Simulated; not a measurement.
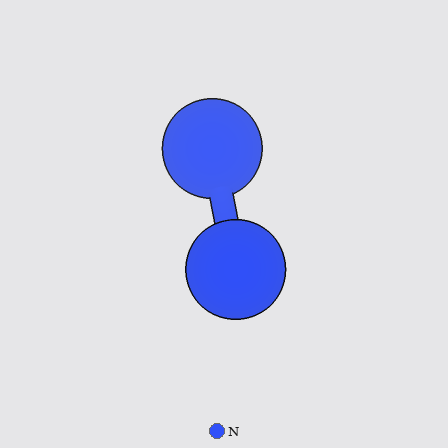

The computed structure is the end point of a PBE0-D4/def2-TZVP optimisation. No frequency run is at hand to confirm it as a minimum. Level of theory: RHF-CCSD(T), frozen core/def2-TZVPPD.

### Estimate the T1 diagnostic.

0.013.

Cost: the CCSD(T)/def2-TZVPPD run behind this (2 atoms in its input) took 0.45 s of wall time on 2 threads (processor not recorded). The program was a development build.
